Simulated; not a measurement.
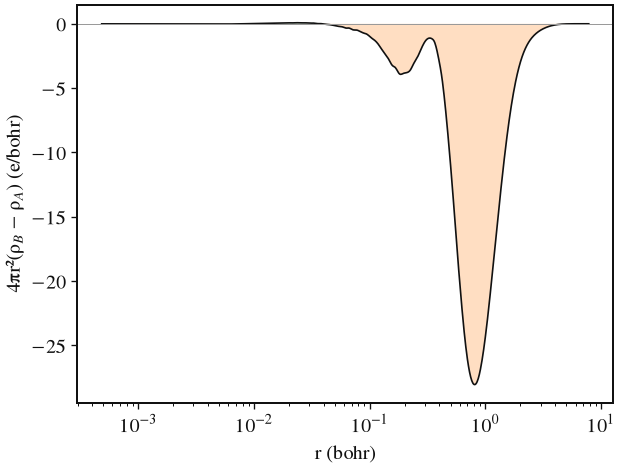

Two charge states of rutherfordium were computed: Rf³⁰⁺ in [Xe] 4f14 5d6 (5d3/2: 3, 5d5/2: 3); Rf⁴⁺ in [Rn] 5f13 7s1 (5f5/2: 5, 5f7/2: 8). Method: Dirac Kohn-Sham, PBE, spin-unpolarised, spherical densities, finite nucleus; computed with the in-house radial solver.

The plot shows the radial density of run B less that of run A; on the logarithmic r axis, areas aren't charges.

Question: Which run is A and which is B? Where does the charge move?

Answer: A is Rf⁴⁺ in [Rn] 5f13 7s1 (5f5/2: 5, 5f7/2: 8); B is Rf³⁰⁺ in [Xe] 4f14 5d6 (5d3/2: 3, 5d5/2: 3). B holds hardly more charge than A anywhere and 26 electrons fewer where it is negative (most at r = 0.80 bohr), a net change of −26. The energy of B less that of A is 10.12 keV.

Cost: of two timed runs behind this, the shorter needed 0.2 s of wall time and the longer 0.27 s, on one thread (processor not recorded).
